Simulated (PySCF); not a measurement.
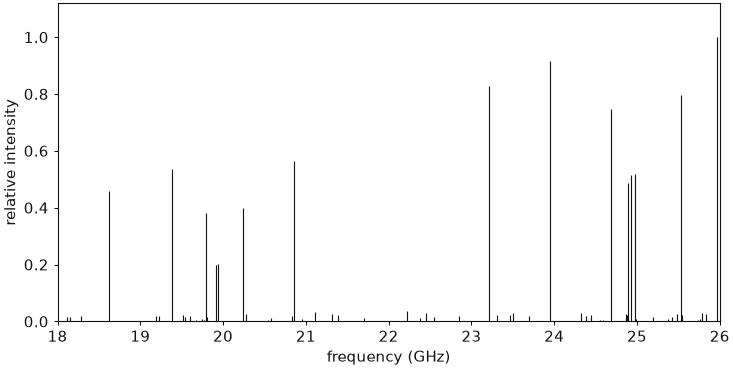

C₃H₉As, SMILES CC(C)[AsH2]. Simulated rotational absorption lines between 18 and 26 GHz at 10 K: rigid rotor with the equilibrium constants and dipole of one optimised conformer (PBE0-D3(BJ)/def2-SVP, PySCF), commonest isotopes; no centrifugal distortion, hyperfine structure, internal rotation or nuclear-spin weights; lines within 1 MHz of each other are summed.

Q: What are the rotational constants, and what kind of rotor is it?

A: Rotational constants A, B, C = 7.557, 2.760, 2.199 GHz; Ray's κ = −0.79, an asymmetric top on the prolate side.

Q: Which dipole components drive the lines?

A:
|μa|, |μb|, |μc| = 1.08, 0.30, 0.07 D; a-type lines carry 92 % of the intensity in this range.

Known limits of this run: coarse grid, loose stop and no frequency check, small forces are noise and the end may be a saddle.

The PBE0-D3(BJ)/def2-SVP geometry optimisation behind this (13 atoms in its input) took 41 s on one thread of Arm Neoverse V2, with a peak memory of 0.51 GiB. The host was shared with other jobs, which can slow a run.
